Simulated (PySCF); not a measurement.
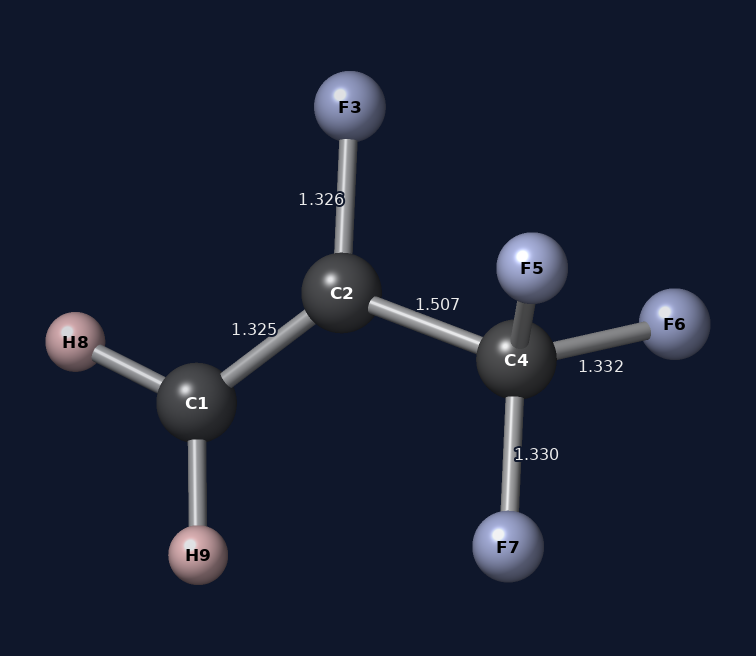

The numbers beside the sticks are distances in Å. Sticks don't show bond order. The geometry was computed by an optimisation with PBE0-D3(BJ)/def2-SVP. No frequency run is at hand to confirm it as a minimum.

> Which of the marked bonds are single, double, triple or aromatic?

C1–C2 double; C2–F3 single; C2–C4 single; C4–F6 single; C4–F7 single.

> Write the SMILES.

C=C(F)C(F)(F)F

Time and hardware: the PBE0-D3(BJ)/def2-SVP geometry optimisation behind this (9 atoms in its input) took 42 s of wall time on one thread (processor not recorded).
